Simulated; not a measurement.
# States layer by layer in K/Al(110)

The density of states of K/Al(110), projected onto the atoms of each layer (PBE-D3(BJ), 4 × 5 k-points in the plane). Symbols along the top name the layers, the dashed line is the Fermi level. The brightest or darkest 1 % of values share one colour.

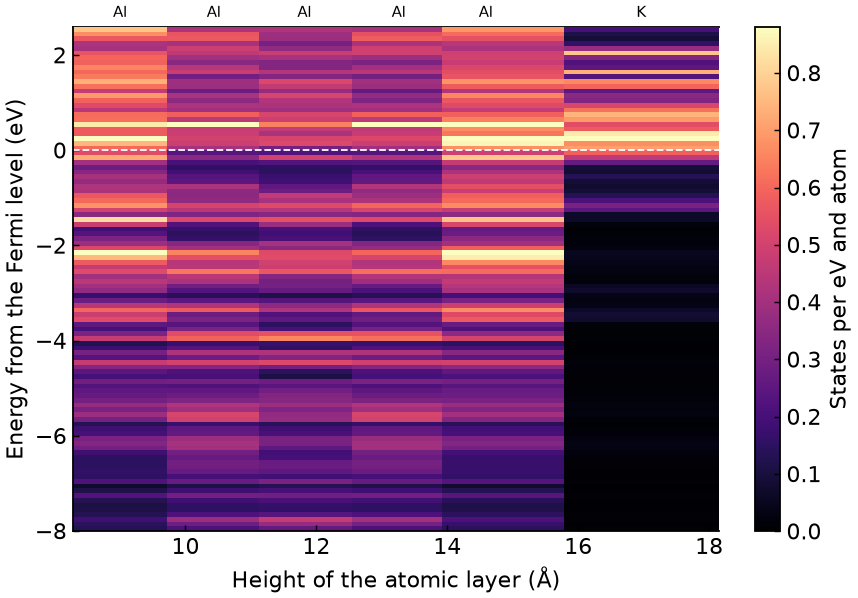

Within 1 eV of the Fermi level the Al layer at 14.6 Å has the most states, 0.60 per eV and atom, and the Al layer at 11.8 Å the fewest, 0.36. There is one K atom to 23.2 Å² of surface. K sits on the upper face alone. The lower face is bare. Only some of the empty bands were computed, so the map stops below the last of them and may lack states near its top.

The run (relaxation of atoms and DOS, PBE-D3(BJ), KAl10, 22 atoms, k-mesh 4×5×1, cutoff 420 eV) took 1.9 min on 4 threads of Arm Neoverse V2, shared host.
